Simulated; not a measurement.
# Ligand exchange: BH(CH3)F + IBr → BH(CH3)I + BrF

Species: BH(CH3)F, singlet; IBr (iodine monobromide), singlet; BH(CH3)I, singlet; BrF, singlet. The partners trade F for I: B–F and Br–I bonds give way to B–I and Br–F.

Shapes, held fixed at every level: PBE0-D4/def2-TZVP. Programs: an electronic-structure code. The zero-point and thermal change to 298 K, harmonic and unscaled (PBE0-D4/def2-TZVP), is -3.5 kJ/mol.

```csv
level,kind,ΔH(298 K) (kJ/mol),less CCSD(T)/def2-TZVPP,core time (sum over the molecules)
SPW92/def2-TZVPP,LDA,+264.6,-0.3,5 s
PBE-D4/def2-TZVPP,GGA,+256.3,-8.6,11 s
r2SCAN-D4/def2-TZVPP,meta-GGA,+269.0,+4.1,15 s
B3LYP-D4/def2-TZVPP,global hybrid,+272.6,+7.7,12 s
PBE0-D4/def2-TZVPP,global hybrid,+268.7,+3.8,9.6 s
wB97X-V/def2-TZVPP,range-separated hybrid,+267.3,+2.4,24 s
CCSD(T)/def2-SVP,coupled cluster or CI,+281.5,+16.6,8.9 s
CCSD(T)/def2-TZVPP,coupled cluster or CI,+264.9,0.0,93 s
```

The highest level, CCSD(T)/def2-TZVPP, gives ΔH(298 K) = +264.9 kJ/mol; the levels span +256.3 to +281.5. The column of differences is taken from that level and isn't an error. No measured value is set beside it here. For atoms past krypton def2 sets carry core potentials with scalar relativity. Relativity is left out for Br unless named. Correlated rows may include outer-core shells of Br, I, which these sets cover unevenly. Core time is wall time times threads, on shared x86 and Arm servers, and rough.

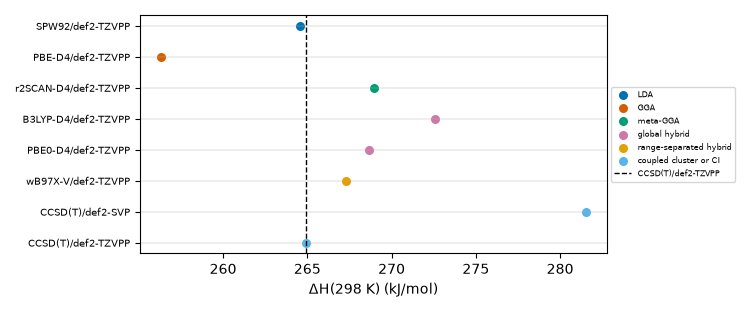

The values of the table, level by level.

Timing: 28 timed runs behind this (inputs of 2 to 7 atoms) needed 0.3 to 51 s of wall time each (median 1.8 s), on 2 to 4 threads of AMD EPYC 7R13 or Arm Neoverse V2 (where recorded). For example: CCSD(T)/def2-SVP single point (3 runs), 0.4 to 1.9 s each on 2 threads; PBE0-D4/def2-TZVP vibrational analysis (4 runs), 6.5 to 51 s each on 2 to 4 threads. This isn't a like-for-like benchmark. Some hosts were shared with other jobs. The program was a development build.
